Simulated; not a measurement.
## Ligand exchange: C4H8O + Si(NH2)2(SiH3)2 → C4H9NO + SiH(NH2)(SiH3)2

Species: C4H8O (isobutyraldehyde) `CC(C)C=O`, singlet; Si(NH2)2(SiH3)2, singlet; C4H9NO (isobutyramide) `CC(C)C(N)=O`, singlet; SiH(NH2)(SiH3)2, singlet. The partners trade H for NH2: C–H and Si–NH2 bonds give way to C–NH2 and Si–H.

Shapes, held fixed at every level: PBE0-D4/def2-TZVP. Flexible molecules stand in one conformer, not always the lowest. Programs: an electronic-structure code. Electronic energies: no zero-point or thermal term.

```tsv
level	kind	ΔE (kJ/mol)	less CCSD(T)/CBS estimate
HF/def2-TZVPP	Hartree–Fock	+17.6	-7.9
PBE-D4/def2-TZVPP	GGA	+10.4	-15.1
PBE0-D4/def2-TZVPP	global hybrid	+10.8	-14.7
wB97X-V/def2-TZVPP	range-separated hybrid	+13.4	-12.1
B2PLYP/def2-TZVPP	double hybrid	+18.7	-6.8
CCSD(T)/def2-TZVPP	coupled cluster or CI	+22.1	-3.4
CCSD(T)/CBS estimate	coupled cluster or CI	+25.5	0.0
```

The highest level, CCSD(T)/CBS estimate, gives ΔE = +25.5 kJ/mol; the levels span +10.4 to +25.5. The column of differences is taken from that level and isn't an error. No measured value is set beside it here. The CBS estimate extrapolates MP2 from def2-TZVPP and def2-QZVPP and adds CCSD(T) − MP2 in the triple-zeta set, cores frozen. CCSD(T)/CBS estimate lies outside the range of all other levels here, so it shouldn't be taken on trust.

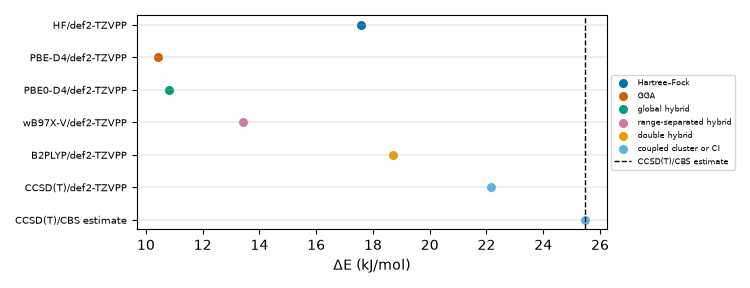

The values of the table, level by level.

Time and hardware: 23 of the runs behind this (inputs of 13 to 15 atoms) needed 1.1 s to 2.2 min of wall time each (median 3 s), on 2 to 4 threads of various AMD EPYC and Intel Xeon processors, plus one NVIDIA H100 GPU for 11 of the runs. The hosts and some GPUs were shared with other jobs. The program was a development build.
